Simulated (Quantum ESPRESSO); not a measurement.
# The band structure of Zr₂CO₂

A single layer of Zr₂CO₂ with a hexagonal cell, 4.6 Å from its lowest to its highest nuclei, a = 3.307 Å in the plane. The bands below were computed with PBE in Quantum ESPRESSO (a plane-wave cutoff of 1007 eV). Dots are the computed points. Zero is the top of the valence band.

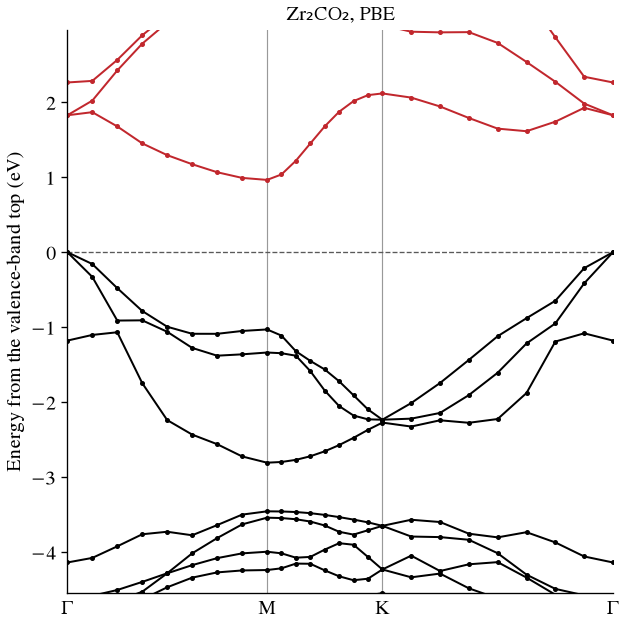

On the lines shown, the highest filled state is at Γ, the lowest empty one at M. That makes an indirect gap of 0.96 eV. Vertical transitions start at 1.83 eV, at Γ. The top valence bands (3 of them) reach down to −2.8 eV. PBE as a rule gives too small a gap, so the measured one is probably larger.

| point | highest filled (eV) | lowest empty (eV) | difference (eV) |
| --- | --- | --- | --- |
| Γ | 0.00 | 1.83 | 1.83 |
| M | −1.03 | 0.96 | 2.00 |
| K | −2.24 | 2.12 | 4.35 |

Measured cost of this study's runs, whether or not they are used above (Quantum ESPRESSO's pw.x, PBE, Zr2CO2, 5 atoms, cutoff 74 Ry), all on 4 MPI ranks of Arm Neoverse V2, shared host:

| run | k-mesh | wall time |
| --- | --- | --- |
| SCF | 12×12×1 | 31 s |
| bands at fixed density | – | 9.2 s |

Each time is that of one step. Some steps read the files of earlier runs, which need not all be listed here.

[This study's Quantum ESPRESSO runs used version 7.5.]
